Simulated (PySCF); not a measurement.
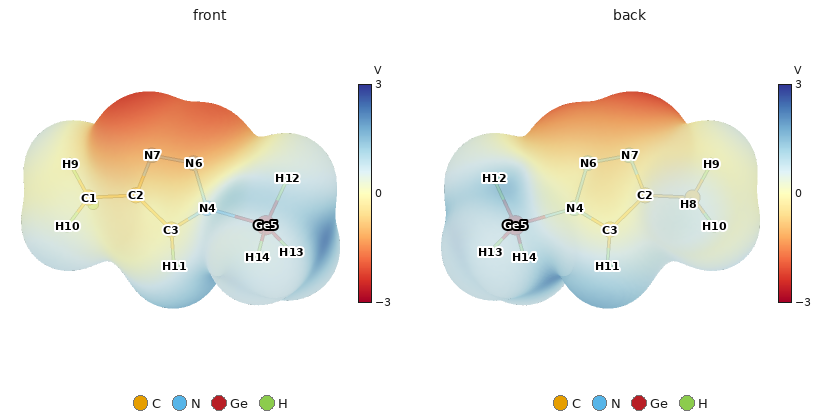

C$_{3}$H$_{7}$GeN$_{3}$ (SMILES Cc1c[n]([GeH3])nn1). The molecular electrostatic potential painted on the density surface at 0.002 e/bohr³, seen from the front and from behind; the colour scale runs from red (negative) to blue (positive).

Geometry: GFN2-xTB.

All numbers below come from PySCF 2.14.0, CAM-B3LYP/def2-SVPD, SCF density, gas phase.

Input file:

```
{"job": {"kind": "uv", "xc": "CAM-B3LYP", "basis": "def2-SVPD", "nstates": 8, "ntriplets": 3}, "charge": 0, "multiplicity": 1}
C      2.645436     0.183629     0.591216
C      1.218906    -0.148407     0.346440
C      0.080753     0.608096     0.534638
N     -0.942919    -0.181720     0.139667
Ge    -2.777359    -0.064052     0.061397
N     -0.443851    -1.358877    -0.266368
N      0.825631    -1.342531    -0.145881
H      2.954748     1.019288    -0.035162
H      3.256266    -0.682812     0.355463
H      2.799961     0.461063     1.632766
H     -0.075688     1.603804     0.899289
H     -3.144163    -1.208705    -0.801151
H     -3.101958     1.277466    -0.514756
H     -3.296440    -0.166714     1.460300
```

Command:

```sh
OMP_NUM_THREADS=1 python probes_run.py task.json out
```

### Where is the surface potential most negative and most positive?

The most negative region (about −2.1 V) lies over N7, the most positive (about +2.1 V) over Ge5. N7 is a likely acceptor of a hydrogen bond.

### How polar is the molecule by this calculation?

Its dipole moment is 4.26 D.

Time and hardware: the TDDFT CAM-B3LYP/def2-SVPD run behind this (14 atoms in its input) needed 43 s on one thread of Intel Xeon 6975P-C, with a peak memory of 0.96 GiB. The host was shared, so the time is rough.
